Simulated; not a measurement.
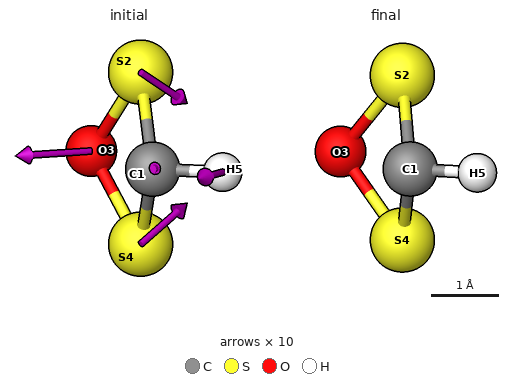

The structure of CHOS2 (charge −1) before (left) and after (right) a relaxation, at one scale. The purple arrows give the displacements, 10 times their true length.

A ball-and-stick model, seen from a free direction.

Theory: RKS PBE0-D4/def2-TZVPD.

Input file:
```yaml
crystal:
  periodic: [false, false, false]
  atoms:
    - {symbol: C, position_ang: [-0.680880, 0.535330, -0.194420]}
    - {symbol: S, position_ang: [0.884160, 0.697550, 0.791440]}
    - {symbol: O, position_ang: [1.435090, -0.495730, -0.330350]}
    - {symbol: S, position_ang: [-0.108330, -1.131520, -0.774990]}
    - {symbol: H, position_ang: [-1.530040, 0.394370, 0.508320]}
basis:
  gaussian: {orbitals: def2-TZVPD}
total_charge: -1
hamiltonian: {xc: pbe0, dispersion: d4}
relax: {f_tol: 0.005, max_steps: 200}
```

Command:
```bash
dft run in.yaml --threads 2 --pin off --events-out ev --progress --plain --max-ram 4352MiB
```

Q: What changed between the two?

A: The energy falls by 10.2 kJ/mol in 8 geometry steps. Largest force component: 0.83 eV/Å at the start, 0.0012 eV/Å at the end. The atom that moves furthest after the best rigid fit is O3 (0.13 Å). By element the largest moves are O 0.13 Å, S 0.11 Å, H 0.09 Å, C 0.02 Å. Among the contacts that change: C1–S2 1.857 → 1.843 Å, O3–S4 1.727 → 1.720 Å, C1–H5 1.111 → 1.107 Å. Bond angles that change, for instance: S2–O3–S4 97.8° → 92.9°, S2–C1–S4 89.1° → 85.1°, S2–C1–H5 108.6° → 111.2°.

Timing: the PBE0-D4/def2-TZVPD relaxation behind this (5 atoms in its input) took 37 s on 2 threads of Arm Neoverse V2. The host was shared with other jobs. The program was a development build.
